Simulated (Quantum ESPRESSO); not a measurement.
Run report: Hf2Pd2Se2Br2O3, relaxation of cell and atoms (part 1 of 2)

System: Hf2Pd2Se2Br2O3 (Cm, 11 atoms in the cell).
Method: Kohn-Sham DFT of a periodic cell, PBE, SSSP 1.3 efficiency PBE, no spin polarisation (Quantum ESPRESSO 7.5).

The structure was built on a prototype by a generator; it need not be a known phase. The run did not end well.

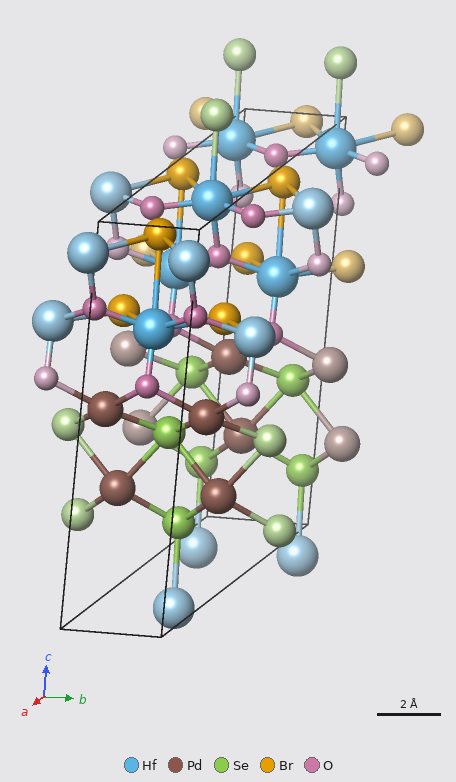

Fig. 1: The structure as given in the input (ball-and-stick view of the cell 2 times as large as that of the calculation, set on its symmetry axes, seen slightly off an axis; neighbours outside the cell are drawn fainter). An atom can appear more than once, as a periodic image.

Input
```
&CONTROL
  calculation = 'vc-relax'
  prefix = 'pwscf'
  outdir = './tmp'
  pseudo_dir = './pseudo'
  tprnfor = .true.
  tstress = .true.
  disk_io = 'low'
  nstep = 40
  forc_conv_thr = 0.0004
  etot_conv_thr = 1d-05
/
&SYSTEM
  ibrav = 0
  nat = 11
  ntyp = 5
  ecutwfc = 60
  ecutrho = 440
  nbnd = 67
  occupations = 'smearing'
  smearing = 'fd'
  degauss = 0.00367493
/
&ELECTRONS
  conv_thr = 2.2d-09
  electron_maxstep = 120
  mixing_beta = 0.5
/
&IONS
  ion_dynamics = 'bfgs'
/
&CELL
  cell_dynamics = 'bfgs'
  press = 0
  press_conv_thr = 0.3
/
ATOMIC_SPECIES
Hf   178.4900 Hf-sp.oncvpsp.upf
Pd   106.4200 Pd_ONCV_PBE-1.0.oncvpsp.upf
Se    78.9710 Se_pbe_v1.uspp.F.UPF
Br    79.9040 br_pbe_v1.4.uspp.F.UPF
O     15.9990 O.pbe-n-kjpaw_psl.0.1.UPF
CELL_PARAMETERS angstrom
   7.5866600000   -1.7097100000   -1.1757600000
   7.5866600000    1.7097100000   -1.1757600000
  -2.0244600000    0.0000000000   13.0515500000
ATOMIC_POSITIONS crystal
Hf     0.9451400000    0.9451400000    0.0614400000
Hf     0.6062800000    0.6062800000    0.2830900000
Pd     0.1792000000    0.1792000000    0.5096400000
Pd     0.3228600000    0.3228600000    0.7430700000
Se     0.9223200000    0.9223200000    0.8456600000
Se     0.7899100000    0.7899100000    0.5880000000
Br     0.5864500000    0.5864500000    0.0452000000
Br     0.2460400000    0.2460400000    0.2865100000
O      0.5970100000    0.5970100000    0.4212700000
O      0.3855400000    0.3855400000    0.0730200000
O      0.0309400000    0.0309400000    0.2216900000
K_POINTS automatic
5 5 1 0 0 0
```

Command:
```bash
OMP_NUM_THREADS=1 mpirun -n 4 pw.x -in pw.in > pw.out
```

Log
```
This program is part of the open-source Quantum ESPRESSO suite
     for quantum simulation of materials; please cite
         "P. Giannozzi et al., J. Phys.:Condens. Matter 21 395502 (2009);
         "P. Giannozzi et al., J. Phys.:Condens. Matter 29 465901 (2017);
         "P. Giannozzi et al., J. Chem. Phys. 152 154105 (2020);
          URL
     in publications or presentations arising from this work. More details at

     file O.pbe-n-kjpaw_psl.0.1.UPF: wavefunction(s)  2P renormalized
     Message from routine setup:
     using ibrav=0 with symmetry is DISCOURAGED, use correct ibrav instead

     Subspace diagonalization in iterative solution of the eigenvalue problem:
     a serial algorithm will be used

     --------------------
     sticks:   dense  smooth     PW     G-vecs:    dense   smooth      PW
     Min         821     446    135                86898    34998    5827
     Max         822     447    136                86905    35001    5829
     Sum        3285    1785    543               347601   139997   23311

     Using Slab Decomposition

     bravais-lattice index     =            0
     lattice parameter (alat)  =      14.8633  a.u.
     unit-cell volume          =    2229.9455 (a.u.)^3
     number of atoms/cell      =           11
     number of atomic types    =            5
     number of electrons       =       104.00
     number of Kohn-Sham states=           67
     kinetic-energy cutoff     =      60.0000  Ry
     charge density cutoff     =     440.0000  Ry
     scf convergence threshold =      2.2E-09
     mixing beta               =       0.5000
     number of iterations used =            8  plain     mixing
     energy convergence thresh.=      1.0E-05
     force convergence thresh. =      4.0E-04
     press convergence thresh. =      3.0E-01
     Exchange-correlation= SLA  PW   PBX  PBC
                           (   1   4   3   4   0   0   0)
     nstep                     =           40

     celldm(1)=  14.863261  celldm(2)=   0.000000  celldm(3)=   0.000000
     celldm(4)=   0.000000  celldm(5)=   0.000000  celldm(6)=   0.000000

     crystal axes: (cart. coord. in units of alat)
               a(1) = (   0.964574  -0.217374  -0.149487 )
               a(2) = (   0.964574   0.217374  -0.149487 )
               a(3) = (  -0.257391   0.000000   1.659384 )

     reciprocal axes: (cart. coord. in units 2 pi/alat)
               b(1) = (  0.531132 -2.300185  0.082385 )
               b(2) = (  0.531132  2.300185  0.082385 )
               b(3) = (  0.095695  0.000000  0.617477 )

     PseudoPot. # 1 for Hf read from file:
     Hf-sp.oncvpsp.upf
     Pseudo is Norm-conserving + core correction, Zval = 12.0
     Generated using ONCVPSP code by D. R. Hamann
     Using radial grid of 1656 points,  8 beta functions with:
                l(1) =   0
                l(2) =   0
                l(3) =   1
                l(4) =   1
                l(5) =   2
                l(6) =   2
                l(7) =   3
                l(8) =   3

     PseudoPot. # 2 for Pd read from file:
     Pd_ONCV_PBE-1.0.oncvpsp.upf
     Pseudo is Norm-conserving, Zval = 18.0
     Generated using ONCVPSP code by D. R. Hamann
     Using radial grid of 1410 points,  6 beta functions with:
                l(1) =   0
                l(2) =   0
                l(3) =   1
                l(4) =   1
                l(5) =   2
                l(6) =   2

     PseudoPot. # 3 for Se read from file:
     Se_pbe_v1.uspp.F.UPF
     Pseudo is Ultrasoft + core correction, Zval =  6.0
     Generated by new atomic code, or converted to UPF format
     Using radial grid of  877 points,  6 beta functions with:
                l(1) =   0
                l(2) =   0
                l(3) =   1
                l(4) =   1
                l(5) =   2
                l(6) =   2
     Q(r) pseudized with  8 coefficients,  rinner =    1.300   1.300   1.300
                                                       1.300   1.300

     PseudoPot. # 4 for Br read from file:
     br_pbe_v1.4.uspp.F.UPF
     Pseudo is Ultrasoft + core correction, Zval =  7.0
     Generated by new atomic code, or converted to UPF format
     Using radial grid of  879 points,  6 beta functions with:
                l(1) =   0
                l(2) =   0
                l(3) =   1
                l(4) =   1
                l(5) =   2
                l(6) =   2
     Q(r) pseudized with  8 coefficients,  rinner =    1.100   1.100   1.100
                                                       1.100   1.100

     PseudoPot. # 5 for O  read from file:
     O.pbe-n-kjpaw_psl.0.1.UPF
     Pseudo is Projector augmented-wave + core cor, Zval =  6.0
     Generated using "atomic" code by A. Dal Corso  v.5.0.99 svn rev. 10869
     Shape of augmentation charge: BESSEL
     Using radial grid of 1095 points,  4 beta functions with:
                l(1) =   0
                l(2) =   0
                l(3) =   1
                l(4) =   1
     Q(r) pseudized with 0 coefficients

     atomic species   valence    mass     pseudopotential
     Hf               12.00   178.49000     Hf( 1.00)
     Pd               18.00   106.42000     Pd( 1.00)
     Se                6.00    78.97100     Se( 1.00)
     Br                7.00    79.90400     Br( 1.00)
     O                 6.00    15.99900     O ( 1.00)

      2 Sym. Ops. (no inversion) found

   Cartesian axes

     site n.     atom                  positions (alat units)
         1        Hf     tau(   1) = (   1.8075001   0.0000000  -0.1806198  )
         2        Hf     tau(   2) = (   1.0967385   0.0000000   0.2884930  )
         3        Pd     tau(   3) = (   0.2145263  -0.0000000   0.7921122  )
         4        Pd     tau(   4) = (   0.4315847   0.0000000   1.1365116  )
         5        Se     tau(   5) = (   1.5616255   0.0000000   1.1275248  )
         6        Se     tau(   6) = (   1.3725066  -0.0000000   0.7395551  )
         7        Br     tau(   7) = (   1.1197143  -0.0000000  -0.1003292  )
         8        Br     tau(   8) = (   0.4009022   0.0000000   0.4018705  )
         9        O      tau(   9) = (   1.0432889  -0.0000000   0.5205581  )
        10        O      tau(  10) = (   0.7249687  -0.0000000   0.0059018  )
        11        O      tau(  11) = (   0.0026267   0.0000000   0.3586185  )

     number of k points=     9  Fermi-Dirac smearing, width (Ry)=  0.0037
                       cart. coord. in units 2pi/alat
        k(    1) = (   0.0000000   0.0000000   0.0000000), wk =   0.0800000
        k(    2) = (   0.1062263   0.4600370   0.0164770), wk =   0.3200000
        k(    3) = (   0.2124526   0.9200741   0.0329541), wk =   0.3200000
        k(    4) = (   0.2124526  -0.0000000   0.0329541), wk =   0.1600000
        k(    5) = (   0.3186790   0.4600370   0.0494311), wk =   0.3200000
        k(    6) = (  -0.1062263  -1.3801111  -0.0164770), wk =   0.3200000
        k(    7) = (   0.0000000  -0.9200741   0.0000000), wk =   0.1600000
        k(    8) = (   0.4249053  -0.0000000   0.0659082), wk =   0.1600000
        k(    9) = (   0.0000000  -1.8401481   0.0000000), wk =   0.1600000

     Dense  grid:   347601 G-vectors     FFT dimensions: ( 100, 100, 180)

     Smooth grid:   139997 G-vectors     FFT dimensions: (  75,  75, 125)

     Initial potential from superposition of free atoms

     starting charge     103.9954, renormalised to     104.0000
     Starting wfcs are   68 randomized atomic wfcs
     Checking if some PAW data can be deallocated...

     Self-consistent Calculation

     iteration #  1     ecut=    60.00 Ry     beta= 0.50
     Davidson diagonalization with overlap
     ethr =  1.00E-02,  avg # of iterations =  3.8

     total energy              =   -1037.51275767 Ry
     estimated scf accuracy    <       2.91133786 Ry

     iteration #  2     ecut=    60.00 Ry     beta= 0.50
     Davidson diagonalization with overlap
     ethr =  2.80E-03,  avg # of iterations =  4.4

     total energy              =   -1034.77184380 Ry
     estimated scf accuracy    <      28.48913068 Ry

     iteration #  3     ecut=    60.00 Ry     beta= 0.50
     Davidson diagonalization with overlap
     ethr =  2.80E-03,  avg # of iterations =  3.8

     total energy              =   -1038.08236545 Ry
     estimated scf accuracy    <       8.86275148 Ry

     iteration #  4     ecut=    60.00 Ry     beta= 0.50
     Davidson diagonalization with overlap
     ethr =  2.80E-03,  avg # of iterations =  2.0

     total energy              =   -1038.82058063 Ry
     estimated scf accuracy    <       0.71447897 Ry

     iteration #  5     ecut=    60.00 Ry     beta= 0.50
     Davidson diagonalization with overlap
     ethr =  6.87E-04,  avg # of iterations =  1.9

     total energy              =   -1038.82125899 Ry
     estimated scf accuracy    <       0.32730059 Ry

     iteration #  6     ecut=    60.00 Ry     beta= 0.50
     Davidson diagonalization with overlap
     ethr =  3.15E-04,  avg # of iterations =  4.3

     total energy              =   -1038.79529611 Ry
     estimated scf accuracy    <       0.24943966 Ry

     iteration #  7     ecut=    60.00 Ry     beta= 0.50
     Davidson diagonalization with overlap
     ethr =  2.40E-04,  avg # of iterations =  2.9

     total energy              =   -1038.79490239 Ry
     estimated scf accuracy    <       0.06459153 Ry

     iteration #  8     ecut=    60.00 Ry     beta= 0.50
     Davidson diagonalization with overlap
     ethr =  6.21E-05,  avg # of iterations =  9.6

     total energy              =   -1038.79538853 Ry
     estimated scf accuracy    <       0.01993844 Ry

     iteration #  9     ecut=    60.00 Ry     beta= 0.50
     Davidson diagonalization with overlap
     ethr =  1.92E-05,  avg # of iterations =  3.4

     total energy              =   -1038.79548592 Ry
     estimated scf accuracy    <       0.00486146 Ry

     iteration # 10     ecut=    60.00 Ry     beta= 0.50
     Davidson diagonalization with overlap
     ethr =  4.67E-06,  avg # of iterations = 10.0

     total energy              =   -1038.79543048 Ry
     estimated scf accuracy    <       0.00180480 Ry

[... 415 further cycles ...]
     iteration #  2     ecut=    60.00 Ry     beta= 0.50
     Davidson diagonalization with overlap
     ethr =  3.89E-08,  avg # of iterations =  2.0

     total energy              =   -1038.79675628 Ry
     estimated scf accuracy    <       0.00006846 Ry

     iteration #  3     ecut=    60.00 Ry     beta= 0.50
     Davidson diagonalization with overlap
     ethr =  3.89E-08,  avg # of iterations =  2.0

     total energy              =   -1038.79676674 Ry
     estimated scf accuracy    <       0.00003577 Ry

     iteration #  4     ecut=    60.00 Ry     beta= 0.50
     Davidson diagonalization with overlap
     ethr =  3.44E-08,  avg # of iterations =  1.7

     total energy              =   -1038.79677039 Ry
     estimated scf accuracy    <       0.00000182 Ry

     iteration #  5     ecut=    60.00 Ry     beta= 0.50
     Davidson diagonalization with overlap
     ethr =  1.75E-09,  avg # of iterations =  5.0

     total energy              =   -1038.79677084 Ry
     estimated scf accuracy    <       0.00000029 Ry

     iteration #  6     ecut=    60.00 Ry     beta= 0.50
     Davidson diagonalization with overlap
     ethr =  2.77E-10,  avg # of iterations =  2.0

     total energy              =   -1038.79677090 Ry
     estimated scf accuracy    <       0.00000009 Ry

     iteration #  7     ecut=    60.00 Ry     beta= 0.50
     Davidson diagonalization with overlap
     ethr =  9.09E-11,  avg # of iterations =  2.7

     total energy              =   -1038.79677091 Ry
     estimated scf accuracy    <       0.00000001 Ry

     iteration #  8     ecut=    60.00 Ry     beta= 0.50
     Davidson diagonalization with overlap
     ethr =  1.05E-11,  avg # of iterations =  6.0

     total energy              =   -1038.79677092 Ry
     estimated scf accuracy    <          5.4E-09 Ry

     iteration #  9     ecut=    60.00 Ry     beta= 0.50
     Davidson diagonalization with overlap
     ethr =  5.21E-12,  avg # of iterations =  2.0

     total energy              =   -1038.79677092 Ry
     estimated scf accuracy    <          4.6E-10 Ry

     iteration # 10     ecut=    60.00 Ry     beta= 0.50
     Davidson diagonalization with overlap
     ethr =  4.47E-13,  avg # of iterations =  3.1

     total energy              =   -1038.79677092 Ry
     estimated scf accuracy    <          1.4E-10 Ry

     iteration # 11     ecut=    60.00 Ry     beta= 0.50
     Davidson diagonalization with overlap
     ethr =  1.39E-13,  avg # of iterations =  2.2

     End of self-consistent calculation

          k = 0.0000 0.0000 0.0000 ( 17443 PWs)   bands (ev):
```

Time and hardware: the PBE cell relaxation behind this (11 atoms in its input) lasted 77 min of wall time on 4 MPI ranks of Intel Xeon 6975P-C (Granite Rapids). The host was shared with other jobs.
